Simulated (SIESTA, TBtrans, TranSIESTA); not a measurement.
# Green-function transport: two Fe(110) faces with their outer planes 5.0 Å apart, part 6 of 6

How much does the conductance of two Fe(110) faces with their outer planes 5.0 Å apart change when one lead's moments are turned? The current runs along the third cell vector; the first and last atoms are layers of the leads.

SIESTA 5.4.2, TranSIESTA 5.4.2 and TBtrans 5.4.2; LDA, numerical atomic orbitals (SZP), PseudoDojo norm-conserving files converted to PSML; Green functions with half-infinite leads (the session's first sound run).

So far. Step 8 (Transmission and current under bias, bias 0.6 V): The current is 1.92 μA for both spins, so I/V is 0.0413 G0. TBtrans prints each spin apart. Step 11 (Self-consistent junction, 0 V, case antiparallel): The open region is not held to a fixed charge; it ends 0.013 electron over neutrality, which is small.

**12. T(E) at 0 V, case antiparallel**

This step: LDA, numerical atomic orbitals (SZP), PseudoDojo norm-conserving files converted to PSML; open system by non-equilibrium Green functions (TBtrans 5.4.2).

TBT.fdf reads:

```
TS.Voltage 0 eV
%block TBT.k
  18 0 0 0.0
  0 20 0 0.0
  0 0 1 0.0
%endblock TBT.k
%block TBT.Contour.line
  from -1.02 eV to 1.02 eV
  delta 0.04 eV
  method mid-rule
%endblock TBT.Contour.line
TBT.T.Bulk true
TBT.DOS.Gf true
TBT.T.Eig 0
TBT.Elecs.Eta 0.0001 eV
%include DEV.fdf
```

The run is started by

```sh
> OMP_NUM_THREADS=1 mpirun -n 4 tbtrans TBT.fdf > antiparallel.tbt0.out
```

The program printed:

```text
[set-up: chosen lines alone; mixer, timer, moment and ruler lines and repeats of a warning are left out throughout]
                           *  WELCOME TO TBtrans  *
reinit: Reading from file TBT.fdf
reinit: System Label: DEV
tbt: Number of transport k-points = 182
tbt: Electronic temperature (reference)             =  300.0000 K
tbt: No applied bias
tbt:           >> Electrodes <<
tbt: >> Left
tbt:   Chemical shift                               =    0.000000 eV
tbt:   Electronic temperature                       =  300.000000 K
[...]
Left principal cell is perfect!
 Right principal cell is perfect!
Region (4): [A]-device
  [ 5 -- 8 ]
  [ 1 -- 4 ]
  [ 5 -- 6 ]
  [ 9 -- 12 ]
  [ 7 -- 8 ]
Region (4): [TRI] device region
tbt: [memory] sum of electrode and sparse: 3.618 MB
tbt: Estimated file size of DEV.TBT_UP.nc: 5.640 MB
[...]
Currents (ensure entire Fermi function window):
Left -> Right, V [V] / I [A]:  0.00000     V /  0.00000     A
Left -> Right, V [V] / P [W]:  0.00000     V /  0.00000     W
[...]
tbt: Estimated file size of DEV.TBT_DN.nc: 5.640 MB
[...]
Currents (ensure entire Fermi function window):
Left -> Right, V [V] / I [A]:  0.00000     V /  0.00000     A
Left -> Right, V [V] / P [W]:  0.00000     V /  0.00000     W
```

The job ended after 2.6 min (4 MPI ranks of Intel Xeon Platinum 8259CL at 2.50GHz (Skylake/Cascade Lake), shared host; peak memory 0.26 GiB).

Numbers from this step:

```
transmission of spin up   : 0.05388
transmission of spin down : 0.05388
conductance               : 0.05104 G₀
conductance per area      : 6.98e13 S/m²
```

Each spin. Transmission, up = down against energy, zero at the Fermi level:

| energy (eV) | transmission, up = down |
| --- | --- |
| -1.000 | 0.0272 |
| -0.920 | 0.0234 |
| -0.800 | 0.0324 |
| -0.720 | 0.0351 |
| -0.640 | 0.0487 |
| -0.600 | 0.0416 |
| -0.520 | 0.0255 |
| -0.400 | 0.0215 |
| -0.320 | 0.0329 |
| -0.200 | 0.0297 |
| -0.120 | 0.0355 |
| 0.000 | 0.0539 |
| 0.120 | 0.0521 |
| 0.200 | 0.0550 |
| 0.320 | 0.0552 |
| 0.400 | 0.0509 |
| 0.480 | 0.0489 |
| 0.600 | 0.0455 |
| 0.720 | 0.0584 |
| 0.800 | 0.0511 |
| 0.880 | 0.0567 |
| 0.960 | 0.0662 |
| 1.000 | 0.0613 |

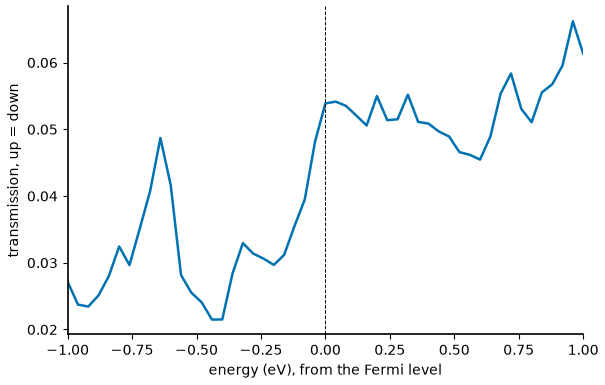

Transmission, up = down against energy.

The conductance is 0.0510 G0, 22 % under that of the case parallel. Per area that is a resistance of 0.0143 Ω µm².

**13. The open system under bias**

This step: LDA, numerical atomic orbitals (SZP), PseudoDojo norm-conserving files converted to PSML; open system by non-equilibrium Green functions (TranSIESTA 5.4.2).

Moments antiparallel. At this level the bias starts from its own zero-bias density: 0.3 V.

DEV.fdf reads:

```
SystemLabel DEV
NumberOfAtoms 12
NumberOfSpecies 1
%block ChemicalSpeciesLabel
  1 26 Fe
%endblock ChemicalSpeciesLabel
LatticeConstant 1.0 Ang
%block LatticeVectors
  2.830000 0.000000 0.000000
  1.415000 2.001112 0.000000
  0.000000 0.000000 27.012234
%endblock LatticeVectors
AtomicCoordinatesFormat Ang
%block AtomicCoordinatesAndAtomicSpecies
  0.000000 0.000000 1.000556 1
  1.415000 0.000000 3.001668 1
  0.000000 0.000000 5.002780 1
  1.415000 0.000000 7.003893 1
  0.000000 0.000000 9.005005 1
  1.415000 0.000000 11.006117 1
  0.000000 0.000000 16.006117 1
  1.415000 0.000000 18.007229 1
  0.000000 0.000000 20.008341 1
  1.415000 0.000000 22.009454 1
  0.000000 0.000000 24.010566 1
  1.415000 0.000000 26.011678 1
%endblock AtomicCoordinatesAndAtomicSpecies
%block DM.InitSpin
  1 2.50
  2 2.50
  3 2.50
  4 2.50
  5 2.50
  6 2.50
  7 -2.50
  8 -2.50
  9 -2.50
  10 -2.50
  11 -2.50
  12 -2.50
%endblock DM.InitSpin
XC.Functional LDA
XC.Authors PW92
PAO.BasisSize SZP
PAO.EnergyShift 0.01 Ry
PAO.SplitNorm 0.15
Mesh.Cutoff 300 Ry
ElectronicTemperature 300 K
Spin polarized
MaxSCFIterations 120
SCF.MustConverge true
SCF.DM.Tolerance 0.002
SCF.H.Tolerance 0.03 eV
TS.SCF.DM.Tolerance 0.0001
TS.SCF.H.Tolerance 3.675e-04 Ry
SCF.Mixer.Method Pulay
SCF.Mixer.Weight 0.05
SCF.Mixer.History 4
WriteMullikenPop 1
%block kgrid.MonkhorstPack
  10 0 0 0.0
  0 10 0 0.0
  0 0 2 0.0
%endblock kgrid.MonkhorstPack
%block TS.Elecs
  Left
  Right
%endblock TS.Elecs
%block TS.Elec.Left
  HS ELEC.TSHS
  DM-init bulk
  chemical-potential Left
  semi-inf-direction -A3
  electrode-position 1
  bulk true
  Eta 0.0001 eV
  Out-of-core true
  tbt.Out-of-core false
%endblock TS.Elec.Left
%block TS.Elec.Right
  HS ELECR.TSHS
  DM-init bulk
  chemical-potential Right
  semi-inf-direction +A3
  electrode-position end -1
  bulk true
  Eta 0.0001 eV
  Out-of-core true
  tbt.Out-of-core false
%endblock TS.Elec.Right
%block TS.ChemPots
  Left
  Right
%endblock TS.ChemPots
%block TS.ChemPot.Left
  mu V/2
  contour.eq
    begin
      C-Left
      T-Left
    end
%endblock TS.ChemPot.Left
%block TS.Contour.C-Left
  part circle
  from -110.0 eV + V/2 to -10 kT + V/2
  points 40
  method g-legendre
%endblock TS.Contour.C-Left
%block TS.Contour.T-Left
  part tail
  from prev to inf
  points 10
  method g-fermi
%endblock TS.Contour.T-Left
%block TS.ChemPot.Right
  mu -V/2
  contour.eq
    begin
      C-Right
      T-Right
    end
%endblock TS.ChemPot.Right
%block TS.Contour.C-Right
  part circle
  from -110.0 eV - V/2 to -10 kT - V/2
  points 40
  method g-legendre
%endblock TS.Contour.C-Right
%block TS.Contour.T-Right
  part tail
  from prev to inf
  points 10
  method g-fermi
%endblock TS.Contour.T-Right
TS.Elecs.Neglect.Principal true
TS.Contours.Eq.Pole 2.5 eV
%block TS.Contours.nEq
  neq
%endblock TS.Contours.nEq
%block TS.Contour.nEq.neq
  part line
  from -|V|/2 - 5 kT to |V|/2 + 5 kT
  delta 0.02 eV
  method mid-rule
%endblock TS.Contour.nEq.neq
Diag.ParallelOverK true
SaveElectrostaticPotential true
DM.UseSaveDM true
SolutionMethod transiesta
TS.Voltage 0.3 eV
TS.SCF.dQ.Converge false
TS.Contours.nEq.Eta 0.005 eV
```

The run is started by

```sh
> OMP_NUM_THREADS=1 mpirun -n 4 siesta DEV.fdf > antiparallel.scf0.3.out
```

The program printed:

```text
[set-up: chosen lines alone; mixer, timer, moment and ruler lines and repeats of a warning are left out throughout]
                           *  WELCOME TO SIESTA  *
reinit: Reading from file DEV.fdf
reinit: System Label: DEV
Semicore shell(s) with  8 electrons included in the valence for Fe
# WARNING: This information might be incomplete!
siesta: System type = bulk
initatomlists: Number of atoms, orbitals, and projectors:     12   156   216
redata: Spin configuration                          = collinear
redata: Mesh Cutoff                                 =   300.0000 Ry
redata: Max. number of SCF Iter                     =      120
Total number of electrons:   192.000000
siesta: k-grid: Number of k-points = 116
Electrode: Left has very few k-points in the semi-infinite direction, at least 20 is recommended.
ts: Voltage                                         =    0.3000 Volts
ts: Electronic temperature                          =  300.000000 K
ts: Solution method                                 =    BTD
ts:           >> Electrodes <<
ts: >> Left
ts:   Semi-infinite direction for electrode         = negative wrt. E3
ts:   Chemical shift                                =    0.150000 eV
ts:   Electronic temperature                        =  300.000000 K
ts:   Bulk H, S in electrode region                 =    T
ts: >> Right
ts:   Semi-infinite direction for electrode         = positive wrt. E3
ts:   Chemical shift                                =   -0.150000 eV
ts:   Electronic temperature                        =  300.000000 K
ts:   Bulk H, S in electrode region                 =    T
ts:            >> Residual contour <<
ts:    Number of poles                              =   16
ts:    Number of poles                              =   16
ts:          >> Equilibrium contour <<
ts:         >> non-Equilibrium contour <<
 Left principal cell is perfect!
 Right principal cell is perfect!
Attempting to read DM, EDM from TSDE file... Succeeded...
                     *  WELCOME TO TRANSIESTA  *
InitMesh: MESH = 30 x 24 x 288 = 207360
InitMesh: Mesh cutoff (required, used) =   300.000   314.171 Ry
[...]
transiesta: Charge distribution, target =    192.00000
Total charge                  [Q]  :     96.00633     96.00632    192.01265
Device                        [D]  :     31.89949     31.89949
Left                          [E1] :    36.12247     27.63613
Left                 / device [C1] :     0.11865      0.10889
Right                         [E2] :    27.63613     36.12247
Right                / device [C2] :     0.10889      0.11865
Other                         [O]  :      0.12070      0.12070
Excess charge                [dQ]  :  1.26486E-02
ts-q:         D        E1        C1        E2        C2         dQ    Qup-Qdn
ts-q:    63.763    63.759     0.300    63.759     0.139 -0.399E-01  0.904E-01
[...]
iscf     Eharris(eV)        E_KS(eV)     FreeEng(eV)     dDmax    Ef(eV) dHmax(eV)
ts-scf:    1   -51832.146136   -51843.305724   -51843.305724  0.028101 -4.617503 23.764437
ts-q:    79.077    63.759   -32.902    63.759     0.567 -0.175E+02  0.509E+00
ts-scf:    2    -7716.340738   -39033.699515   -39033.699515  3.432082 -4.617503**********
[... further lines left out ...]
ts-scf:  118   -51849.013360   -51849.014569   -51849.014569  0.000808 -4.617503  0.007875
ts-q:    63.799    63.759     0.228    63.759     0.227  0.127E-01  0.161E+00
ts-scf:  119   -51849.015030   -51849.014807   -51849.014807  0.000047 -4.617503  0.008676
ts-q:    63.799    63.759     0.228    63.759     0.227  0.127E-01  0.162E+00
ts-scf:  120   -51849.015260   -51849.015029   -51849.015029  0.000219 -4.617503  0.006793
SCF_NOT_CONV: SCF did not converge in maximum number of steps (required).
[...]
Stopping Program from Node:    0
```

Run time: 38 min. Hardware: 4 MPI ranks; peak memory 0.8 GiB.

The run stopped without converging, so none of its numbers is a property of the system.

Under bias the cycle did not settle; smaller steps in voltage or gentler mixing are the usual cure. The sweep ends here.

**14. Magnetoresistance**

This step: magnetoresistance from the two alignments (SIESTA post-processed).

The two alignments give the magnetoresistance, (G parallel − G antiparallel) / G antiparallel.

This step gave:

| Property | Result |
| --- | --- |
| conductance, parallel | 0.06572 G₀ |
| conductance, antiparallel | 0.05104 G₀ |
| magnetoresistance | 28.76 % |

**15. Outcome**

* conductance, parallel: 0.0657 G₀
* conductance, antiparallel: 0.0510 G₀
* current at 0.6 V, parallel: 1.92 μA
* magnetoresistance: 28.8 %

What this shows: Turning one lead's moments takes the conductance from 0.0657 to 0.0510 G0, a magnetoresistance of (0.06572 − 0.05104) / 0.05104 = 28.8 %. In the case parallel the junction passes 7.3 % of what the lead's channels allow. Its spin polarisation (up − down)/(up + down) at the Fermi level is 1.6 %, and it runs from -16 to 6.4 % within 0.08 eV. At 0.6 V the self-consistent current is 0.62 times what the zero-bias transmission gives. At 0.6 V, 83 % of the bias drops between the leads' faces. The geometry stands as built, unrelaxed. In the case antiparallel T(E), summed over spins, doesn't run one way near the Fermi level; it lies from 0.079 to 0.11 within 0.08 eV. The transverse mesh and the energy step were not refined, so the conductance is not shown to be converged. TranSIESTA warns that the electrodes have fewer than the 20 k-points along the current that it recommends. Moments are collinear throughout. Of the session's 14 records, 1 is not shown: repeated electrode runs and relaxations, cycles of the same form as earlier ones, some side tests of settings, or summaries that rest on unsound runs.

[Logs are printed without paths, hosts, clocks, repeated set-up lines and the standing remarks that a program may print on its own settings, such as how far it seeks lower states.]

[Hosts, paths, dates, database ids (printed as entryN), source tags and the programs' standing remarks are cut or masked in the printed files.]

[The hand estimate by Mott's formula is printed only where it lies within 25 % of the full integral.]
